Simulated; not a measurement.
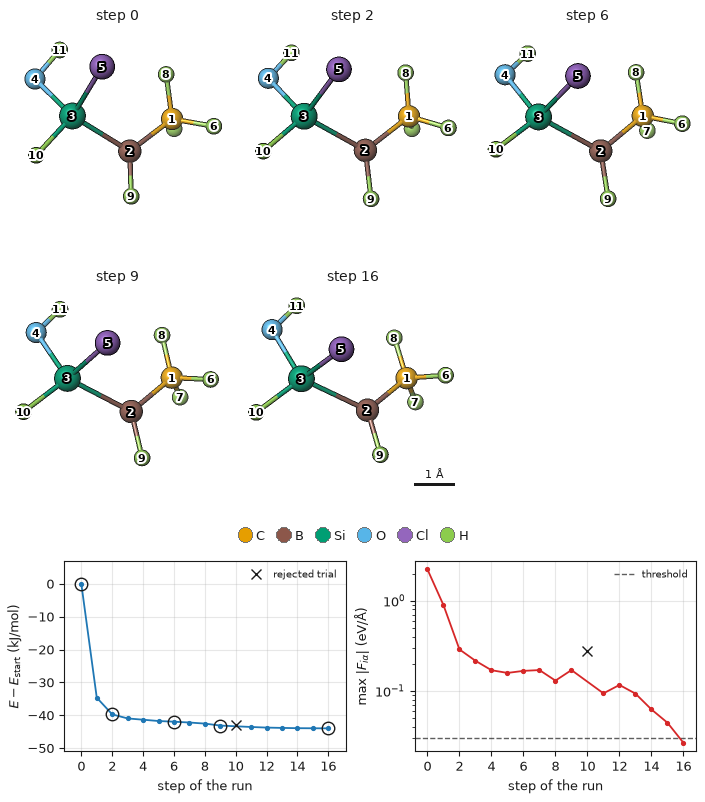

Frames of a relaxation of CH₆BClOSi (coarse preliminary run), marked on the history of the run. A ball-and-stick model, seen at a tilt.

The start comes from a force field.

The calculation used RKS PBE-D4/def2-SVP.

The input:
```yaml
crystal:
  periodic: [false, false, false]
  atoms:
    - {symbol: C, position_ang: [-1.221200, 0.459900, -0.893500]}
    - {symbol: B, position_ang: [-0.090300, -0.550900, -0.793700]}
    - {symbol: Si, position_ang: [1.186500, -0.426800, 0.627200]}
    - {symbol: O, position_ang: [0.502400, -0.564000, 2.154100]}
    - {symbol: Cl, position_ang: [2.205800, 1.409900, 0.517100]}
    - {symbol: H, position_ang: [-1.201200, 1.046800, -1.880800]}
    - {symbol: H, position_ang: [-2.214500, -0.024600, -0.838500]}
    - {symbol: H, position_ang: [-1.167500, 1.265400, -0.090500]}
    - {symbol: H, position_ang: [0.009300, -1.396300, -1.549400]}
    - {symbol: H, position_ang: [2.202000, -1.512900, 0.519100]}
    - {symbol: H, position_ang: [-0.146000, 0.236400, 2.249400]}
basis:
  gaussian: {orbitals: def2-SVP}
hamiltonian: {xc: pbe, dispersion: d4}
relax: {f_tol: 0.03, max_steps: 200}
```

Run as
```bash
dft run in.yaml --threads 4 --pin off --events-out ev --progress --plain --max-ram 10444MiB
```

> Describe the path.

Cl5 moves most after the best rigid fit: 0.58 Å. By element the largest moves are Cl 0.58 Å, H 0.57 Å, O 0.30 Å, Si 0.16 Å, C 0.13 Å, B 0.11 Å. Some distances before and after: B2–Si3 1.914 → 2.004 Å, B2–H9 1.138 → 1.221 Å, O4–H11 1.034 → 0.974 Å, C1–B2 1.520 → 1.564 Å. Among the angles between lasting bonds that change: B2–Si3–Cl5 109.9° → 93.5°, B2–Si3–H10 110.7° → 122.1°, Si3–O4–H11 106.0° → 114.2°. Among other motions, groups turn about B2–Si3 by about 30°. Over 15 accepted moves (16 points after the start) the energy falls by 44.0 kJ/mol. Largest force component: 2.2 eV/Å at the start, 0.027 eV/Å at the end. The line search rejected the trial step at point 10 of the run, counted from 0. From step 0 to 2: H10 moves most (0.24 Å), energy −39.7 kJ/mol. From step 2 to 6: Cl5 moves most (0.19 Å), energy −2.23 kJ/mol. From step 6 to 9: H8 moves most (0.25 Å), energy −1.18 kJ/mol. From step 9 to 16: H9 moves most (0.22 Å), energy −0.85 kJ/mol.

Timing: the run behind this (11 atoms in its input) took 26 s of wall time on 4 threads of Arm Neoverse V1. The host was shared, and the program was a development build.
